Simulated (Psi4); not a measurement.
## Single-point calculation of SiF₄

The run: single-point calculation of SiF₄, SMILES F[Si](F)(F)F. Method and program: SCS-MP2/aug-cc-pVDZ, RHF (Psi4 1.11).

The geometry was optimised with hf/def2-SVP.

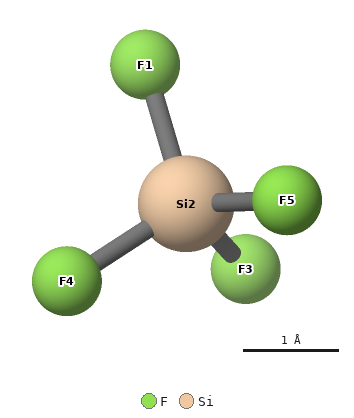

The input geometry (ball-and-stick view, seen at a tilt; atoms are numbered from 1 in the order of the input). Bond lengths as drawn: F–Si 1.57 Å.

### Input file (calc.in)
```
memory 1600 mb

molecule {
  0 1
  F      0.25029800    -1.51768440     2.53639796
  Si    -0.00189351    -0.02258790    -0.01175221
  F     -1.92777009     2.20498724     0.33560402
  F     -0.97356989    -1.84786113    -2.13650924
  F      2.64457534     1.07069048    -0.78199513
  units au
  symmetry c1
}

set freeze_core true

energy("scs-mp2/aug-cc-pVDZ")
print_variables()
```

Hardware: 1 thread of AMD EPYC (Zen 3), 24 GiB of memory available, shared host.

Launch command:
```bash
psi4 -n 1 calc.in calc.out
```

### The program's output
```
Psi4 1.11 release

   => Loading Basis Set <=

    Name: AUG-CC-PVDZ
    Role: ORBITAL
    Keyword: BASIS

         ---------------------------------------------------------
                                   SCF
                              RHF Reference
                        1 Threads,   1525 MiB Core
         ---------------------------------------------------------

  ==> Geometry <==

    Molecular point group: c1
    Full point group: C1

    Geometry (in Bohr), charge = 0, multiplicity = 1:

       Center              X                  Y                   Z               Mass
    ------------   -----------------  -----------------  -----------------  -----------------
         F            0.251989156220    -1.495184902326     2.548057627042    18.998403162730
         SI          -0.000202353780    -0.000088402326    -0.000092542958    27.976926534650
         F           -1.926078933780     2.227486737674     0.347263687042    18.998403162730
         F           -0.971878733780    -1.825361632326    -2.124849572958    18.998403162730
         F            2.646266496220     1.093189977674    -0.770335462958    18.998403162730

  Running in c1 symmetry.

  Rotational constants: A =      0.13517  B =      0.13515  C =      0.13515 [cm^-1]
  Rotational constants: A =   4052.29407  B =   4051.82669  C =   4051.63788 [MHz]
  Nuclear repulsion =  270.352636133384294

  Charge       = 0
  Multiplicity = 1
  Electrons    = 50
  Nalpha       = 25
  Nbeta        = 25

  ==> Algorithm <==

  SCF Algorithm Type is PK.
  DIIS enabled.
  MOM disabled.
  Fractional occupation disabled.
  Guess Type is SAD.
  Energy threshold   = 1.00e-08
  Density threshold  = 1.00e-08
  Integral threshold = 1.00e-12

  ==> Primary Basis <==

  Basis Set: AUG-CC-PVDZ
    Blend: AUG-CC-PVDZ
    Number of shells: 47
    Number of basis functions: 119
    Number of Cartesian functions: 129
    Spherical Harmonics?: true
    Max angular momentum: 2

  ==> Integral Setup <==

  Using in-core PK algorithm.
   Calculation information:
      Number of atoms:                   5
      Number of AO shells:              47
      Number of primitives:            153
      Number of atomic orbitals:       129
      Number of basis functions:       119

      Integral cutoff                 1.00e-12
      Number of threads:                 1

  Performing in-core PK
  Using 50986740 doubles for integral storage.
  We computed 627104 shell quartets total.
  Whereas there are 636756 unique shell quartets.

  ==> DiskJK: Disk-Based J/K Matrices <==

    J tasked:                  Yes
    K tasked:                  Yes
    wK tasked:                  No
    Memory [MiB]:             1144
    Schwarz Cutoff:          1E-12

  Minimum eigenvalue in the overlap matrix is 9.6473151049E-04.
  Reciprocal condition number of the overlap matrix is 1.4575929728E-04.
    Using symmetric orthogonalization.

  ==> Pre-Iterations <==

  SCF Guess: Superposition of Atomic Densities via on-the-fly atomic UHF (no occupation information).

   -------------------------
    Irrep   Nso     Nmo
   -------------------------
     A        119     119
   -------------------------
    Total     119     119
   -------------------------

  ==> Iterations <==

                        Total Energy        Delta E     RMS |[F,P]|

   @RHF iter SAD:  -685.92509437308877   -6.85925e+02   0.00000e+00
   @RHF iter   1:  -686.89235604776241   -9.67262e-01   4.71584e-03 DIIS/ADIIS
   @RHF iter   2:  -686.96217673139097   -6.98207e-02   2.83812e-03 DIIS/ADIIS
   @RHF iter   3:  -686.99569025182416   -3.35135e-02   1.73796e-04 DIIS/ADIIS
   @RHF iter   4:  -686.99591644148518   -2.26190e-04   2.87339e-05 DIIS
   @RHF iter   5:  -686.99592430193763   -7.86045e-06   8.46652e-06 DIIS
   @RHF iter   6:  -686.99592542273319   -1.12080e-06   1.24648e-06 DIIS
   @RHF iter   7:  -686.99592544540576   -2.26726e-08   1.05652e-07 DIIS
   @RHF iter   8:  -686.99592544552775   -1.21986e-10   2.49983e-08 DIIS
   @RHF iter   9:  -686.99592544552820   -4.54747e-13   1.07671e-08 DIIS
   @RHF iter  10:  -686.99592544553298   -4.77485e-12   8.79175e-10 DIIS
  Energy and wave function converged.

  ==> Post-Iterations <==

    Orbital Energies [Eh]
    ---------------------

    Doubly Occupied:

       1A    -68.994619     2A    -26.355868     3A    -26.355833
       4A    -26.355812     5A    -26.355785     6A     -6.320779
       7A     -4.430269     8A     -4.430266     9A     -4.430266
      10A     -1.683089    11A     -1.645067    12A     -1.645011
      13A     -1.644978    14A     -0.868789    15A     -0.786287
      16A     -0.786261    17A     -0.786246    18A     -0.729848
      19A     -0.729836    20A     -0.711722    21A     -0.711710
      22A     -0.711701    23A     -0.681479    24A     -0.681461
      25A     -0.681441

    Virtual:

      26A      0.053402    27A      0.060160    28A      0.060162
      29A      0.060164    30A      0.192589    31A      0.192591
      32A      0.192593    33A      0.235760    34A      0.235773
      35A      0.241259    36A      0.250672    37A      0.250704
      38A      0.250735    39A      0.285418    40A      0.313212
      41A      0.313224    42A      0.313230    43A      0.336307
      44A      0.336312    45A      0.336316    46A      0.393730
      47A      0.393747    48A      0.393786    49A      0.456775
      50A      0.456826    51A      0.466825    52A      0.586179
      53A      0.586199    54A      0.586208    55A      0.666719
      56A      0.666728    57A      0.666750    58A      0.774676
      59A      0.774696    60A      0.889025    61A      0.992589
      62A      0.992622    63A      0.992698    64A      1.307908
      65A      1.307926    66A      1.307967    67A      1.373661
      68A      1.373715    69A      1.484243    70A      1.484302
      71A      1.484325    72A      1.522609    73A      1.522689
      74A      1.522709    75A      1.544190    76A      1.544211
      77A      1.544238    78A      1.575021    79A      1.575052
      80A      1.657815    81A      1.657828    82A      1.657858
      83A      1.695085    84A      1.695157    85A      1.695173
      86A      1.767436    87A      1.942193    88A      1.942330
      89A      1.942363    90A      2.108641    91A      2.244102
      92A      2.244149    93A      2.244171    94A      2.513476
      95A      2.513624    96A      3.224320    97A      3.224414
      98A      3.224619    99A      3.250034   100A      4.826292
     101A      4.826308   102A      4.826342   103A      4.869691
     104A      4.869728   105A      4.913046   106A      4.913106
     107A      4.913132   108A      5.010377   109A      5.010390
     110A      5.010399   111A      5.024264   112A      5.024352
     113A      5.024371   114A      5.054592   115A      5.054615
     116A      5.054627   117A      5.067226   118A      5.094804
     119A      5.094853

    Final Occupation by Irrep:
              A
    DOCC [    25 ]
    NA   [    25 ]
    NB   [    25 ]

  @RHF Final Energy:  -686.99592544553298

   => Energetics <=

    Nuclear Repulsion Energy =            270.3526361333842942
    One-Electron Energy =               -1495.6682788136322415
    Two-Electron Energy =                 538.3197172347149717
    Total Energy =                       -686.9959254455329756

Computation Completed

Properties will be evaluated at   0.000000,   0.000000,   0.000000 [a0]

Properties computed using the SCF density matrix

 Multipole Moments:

 ------------------------------------------------------------------------------------
     Multipole            Electronic (a.u.)      Nuclear  (a.u.)        Total (a.u.)
 ------------------------------------------------------------------------------------

 L = 1.  Multiply by 2.5417464519 to convert [e a0] to [Debye]
 Dipole X            :         -0.0004871           -0.0001511           -0.0006382
 Dipole Y            :         -0.0002445           -0.0000660           -0.0003105
 Dipole Z            :         -0.0002591           -0.0000691           -0.0003282
 Magnitude           :                                                    0.0007819

 ------------------------------------------------------------------------------------

	total time  =          8 seconds =       0.13 minutes
 MINTS: Wrapper to libmints.

   Calculation information:
      Number of threads:                 1
      Number of atoms:                   5
      Number of AO shells:              47
      Number of SO shells:              47
      Number of primitives:            153
      Number of atomic orbitals:       129
      Number of basis functions:       119

      Number of irreps:                  1
      Integral cutoff                 1.00e-12
      Number of functions per irrep: [ 119 ]

 OEINTS: Overlap, kinetic, potential, dipole, and quadrupole integrals
         stored in file 35.

      Computing two-electron integrals...done
      Computed 24953029 non-zero two-electron integrals.
        Stored in file 33.

  Module OCC Options:
  ----------------------------------------------------------------------------
  ACTIVE                        => (empty)
  BASIS_RELATIVISTIC            => (empty)
  BENCH                         => (empty)
  CACHELEVEL                    => (empty)
  CCL_ENERGY                    => (empty)
  CC_MAXITER                    => (empty)
  CC_TYPE                       => (empty)
  CEPA_OS_SCALE                 => (empty)
  CEPA_SOS_SCALE                => (empty)
  CEPA_SS_SCALE                 => (empty)
  CEPA_TYPE                     => (empty)
  CI_TYPE                       => (empty)
  CUBEPROP_BASIS_FUNCTIONS      => (empty)
  CUBEPROP_FILEPATH             => (empty)
  CUBEPROP_ISOCONTOUR_THRESHOLD => (empty)
  CUBEPROP_ORBITALS             => (empty)
  CUBEPROP_TASKS                => (empty)
  CUBIC_BASIS_TOLERANCE         => (empty)
  CUBIC_BLOCK_MAX_POINTS        => (empty)
  CUBIC_GRID_OVERAGE            => (empty)
  CUBIC_GRID_SPACING            => (empty)
  CUTOFF                        => (empty)
  DDX                           => (empty)
  DEBUG                         => (empty)
  DERTYPE                       => (empty)
  DF_BASIS_CC                   => (empty)
  DIE_IF_NOT_CONVERGED          => (empty)
  DIIS_MAX_VECS                 => (empty)
  DIIS_MIN_VECS                 => (empty)
  DKH_ORDER                     => (empty)
  DOCC                          => (empty)
  DO_DIIS                       => (empty)
  DO_LEVEL_SHIFT                => (empty)
  DO_SCS                        => (empty)
  DO_SOS                        => (empty)
  E3_SCALE                      => (empty)
  EA_POLES                      => (empty)
  EKT_EA                        => (empty)
  EKT_IP                        => (empty)
  EP_EA_POLES                   => (empty)
  EP_IP_POLES                   => (empty)
  EP_MAXITER                    => (empty)
  EXTERNAL_POTENTIAL_SYMMETRY   => (empty)
  E_CONVERGENCE                 => 1e-06           !
  FREEZE_CORE                   => TRUE            !
  FREEZE_CORE_POLICY            => (empty)
  FROZEN_DOCC                   => (empty)
  FROZEN_UOCC                   => (empty)
  INTEGRAL_PACKAGE              => (empty)
  IP_POLES                      => (empty)
  LEVEL_SHIFT                   => (empty)
  LITERAL_CFOUR                 => (empty)
  LS_THC_BASIS_TOLERANCE        => (empty)
  LS_THC_DF                     => (empty)
  LS_THC_PRUNING_SCHEME         => (empty)
  LS_THC_RADIAL_POINTS          => (empty)
  LS_THC_SPHERICAL_POINTS       => (empty)
  LS_THC_S_EPSILON              => (empty)
  LS_THC_WEIGHTS_TOLERANCE      => (empty)
  MAT_NUM_COLUMN_PRINT          => (empty)
  MAX_MOGRAD_CONVERGENCE        => (empty)
  MAX_RADIAL_MOMENT             => (empty)
  MBIS_D_CONVERGENCE            => (empty)
  MBIS_MAXITER                  => (empty)
  MBIS_PRUNING_SCHEME           => (empty)
  MBIS_RADIAL_POINTS            => (empty)
  MBIS_SPHERICAL_POINTS         => (empty)
  MOGRAD_DAMPING                => (empty)
  MOLDEN_WITH_VIRTUAL           => (empty)
  MO_MAXITER                    => (empty)
  MO_READ                       => (empty)
  MO_STEP_MAX                   => (empty)
  MO_WRITE                      => (empty)
  MP2_OS_SCALE                  => (empty)
  MP2_SOS_SCALE                 => (empty)
  MP2_SOS_SCALE2                => (empty)
  MP2_SS_SCALE                  => (empty)
  MP2_TYPE                      => (empty)
  MP_TYPE                       => (empty)
  NAT_ORBS                      => (empty)
  NUM_FROZEN_DOCC               => (empty)
  NUM_FROZEN_UOCC               => (empty)
  NUM_GPUS                      => (empty)
  OCC_ORBS_PRINT                => (empty)
  OEPROP                        => (empty)
  OPT_METHOD                    => (empty)
  ORBITAL_OPTIMIZER_PACKAGE     => (empty)
  ORB_OPT                       => FALSE           !
  ORB_RESP_SOLVER               => (empty)
  ORTH_TYPE                     => (empty)
  OS_SCALE                      => (empty)
  PARENT_SYMMETRY               => (empty)
  PCG_BETA_TYPE                 => (empty)
  PCG_CONVERGENCE               => (empty)
  PCG_MAXITER                   => (empty)
  PCM                           => (empty)
  PE                            => (empty)
  PRINT                         => (empty)
  PRINT_NOONS                   => (empty)
  PROPERTIES                    => (empty)
  PROPERTIES_ORIGIN             => (empty)
  PUREAM                        => (empty)
  QC_MODULE                     => (empty)
  RAS1                          => (empty)
  RAS2                          => (empty)
  RAS3                          => (empty)
  RAS4                          => (empty)
  RELATIVISTIC                  => (empty)
  RELAXED                       => (empty)
  REMP_A                        => (empty)
  RESTRICTED_DOCC               => (empty)
  RESTRICTED_UOCC               => (empty)
  RMS_MOGRAD_CONVERGENCE        => (empty)
  R_CONVERGENCE                 => (empty)
  SCF_TYPE                      => (empty)
  SCREENING                     => (empty)
  SCS_TYPE                      => (empty)
  SOCC                          => (empty)
  SOS_TYPE                      => (empty)
  SPIN_SCALE_TYPE               => SCS             !
  SS_SCALE                      => (empty)
  SYMMETRIZE                    => (empty)
  TPDM_ABCD_TYPE                => (empty)
  WFN                           => (empty)
  WFN_TYPE                      => OMP2            !
  WRITER_FILE_LABEL             => (empty)
  ZORA_BASIS_TOLERANCE          => (empty)
  ZORA_NR_DEBUG                 => (empty)
  ZORA_PRUNING_SCHEME           => (empty)
  ZORA_RADIAL_POINTS            => (empty)
  ZORA_SPHERICAL_POINTS         => (empty)

 ==============================================================================
 ==============================================================================
 ==============================================================================

                             MP2

 ==============================================================================
 ==============================================================================
 ==============================================================================

	MO spaces per irreps...

	IRREP   FC    OCC   VIR  FV
	==============================
	   A     9    16    94    0
	==============================

	Memory is   1600 MB
	Cost of iabc is    152 MB
	Cost of abcd is    592 MB
	Switching to the incore algorithm for iabc..
	Switching to the incore algorithm for abcd..

	Computing MP2 energy using SCF MOs (Canonical MP2)...
	==============================================================================
	Nuclear Repulsion Energy (a.u.)    :   270.35263613338429
	SCF Energy (a.u.)                  :  -686.99592544553298
	REF Energy (a.u.)                  :  -686.99592544553298
	Alpha-Alpha Contribution (a.u.)    :    -0.12538291383325
	Alpha-Beta Contribution (a.u.)     :    -0.65333038963686
	Beta-Beta Contribution (a.u.)      :    -0.12538291383325
	Scaled_SS Correlation Energy (a.u.):    -0.08358860922217
	Scaled_OS Correlation Energy (a.u.):    -0.78399646756424
	SCS-MP2 Total Energy (a.u.)        :  -687.86351052231953
	SOS-MP2 Total Energy (a.u.)        :  -687.77992191309727
	SCSN-MP2 Total Energy (a.u.)       :  -687.43727330222600
	SCS-MP2-VDW Total Energy (a.u.)    :  -687.95757125810132
	SOS-PI-MP2 Total Energy (a.u.)     :  -687.91058799102461
	MP2 Correlation Energy (a.u.)      :    -0.90409621730336
	MP2 Total Energy (a.u.)            :  -687.90002166283637
	==============================================================================

	total time  =          5 seconds =       0.08 minutes

  Variable Map:
  ----------------------------------------------------------------------------
  "CURRENT CORRELATION ENERGY"           =>      -0.867585076787
  "CURRENT ENERGY"                       =>    -687.863510522320
  "CURRENT REFERENCE ENERGY"             =>    -686.995925445533
  "DD SOLVATION ENERGY"                  =>       0.000000000000
  "HF KINETIC ENERGY"                    =>     686.451991822956
  "HF POTENTIAL ENERGY"                  =>   -1373.447917268489
  "HF TOTAL ENERGY"                      =>    -686.995925445533
  "HF VIRIAL RATIO"                      =>       2.000792384069
  "MP2 CORRELATION ENERGY"               =>      -0.904096217303
  "MP2 DOUBLES ENERGY"                   =>      -0.904096217303
  "MP2 OPPOSITE-SPIN CORRELATION ENERGY" =>      -0.653330389637
  "MP2 SAME-SPIN CORRELATION ENERGY"     =>      -0.250765827666
  "MP2 SINGLES ENERGY"                   =>       0.000000000000
  "MP2 TOTAL ENERGY"                     =>    -687.900021662836
  "NUCLEAR REPULSION ENERGY"             =>     270.352636133384
  "ONE-ELECTRON ENERGY"                  =>   -1495.668278813632
  "PCM POLARIZATION ENERGY"              =>       0.000000000000
  "PE ENERGY"                            =>       0.000000000000
  "SCF ITERATION ENERGY"                 =>    -686.995925445533
  "SCF ITERATIONS"                       =>      10.000000000000
  "SCF TOTAL ENERGY"                     =>    -686.995925445533
  "SCS(N)-MP2 CORRELATION ENERGY"        =>      -0.441347856693
  "SCS(N)-MP2 TOTAL ENERGY"              =>    -687.437273302226
  "SCS-MP2 CORRELATION ENERGY"           =>      -0.867585076787
  "SCS-MP2 TOTAL ENERGY"                 =>    -687.863510522320
  "SCS-MP2-VDW CORRELATION ENERGY"       =>      -0.961645812568
  "SCS-MP2-VDW TOTAL ENERGY"             =>    -687.957571258101
  "SOS-MP2 CORRELATION ENERGY"           =>      -0.783996467564
  "SOS-MP2 TOTAL ENERGY"                 =>    -687.779921913097
  "SOS-PI-MP2 CORRELATION ENERGY"        =>      -0.914662545492
  "SOS-PI-MP2 TOTAL ENERGY"              =>    -687.910587991025
  "TWO-ELECTRON ENERGY"                  =>     538.319717234715

  Array Variable Map:
  ----------------------------------------------------------------------------
  "CURRENT DIPOLE"                       =>      -0.000638202545 ... -0.000328165041 1 by 3
  "SCF DIPOLE"                           =>      -0.000638202545 ... -0.000328165041 1 by 3
  "SCF TOTAL ENERGIES"                   =>    -685.925094373089 ... -686.995925445533 1 by 11

    Psi4 run time: 0:00:20.09
```

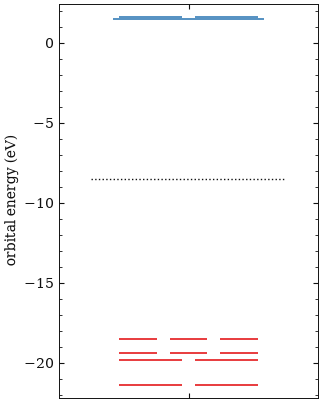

Orbital energies near the frontier (SCF reference); the dotted line parts filled from empty levels, and levels within 0.02 eV of each other stand side by side. Highest filled −18.54 eV, lowest empty 1.45 eV, 19.99 eV apart.

### Summary

| quantity | value |
| --- | --- |
| outcome | converged |
| total energy | −687.863511 hartree |
| SCF energy | −686.995925 hartree |
| MP2 energy | −687.900022 hartree |
| correlation energy | −0.867585 hartree |
| basis functions | 119 |
| HOMO of the SCF reference | −18.54 eV |
| LUMO of the SCF reference | 1.45 eV |
| wall time | 22 s |
| peak memory | 1 GiB |
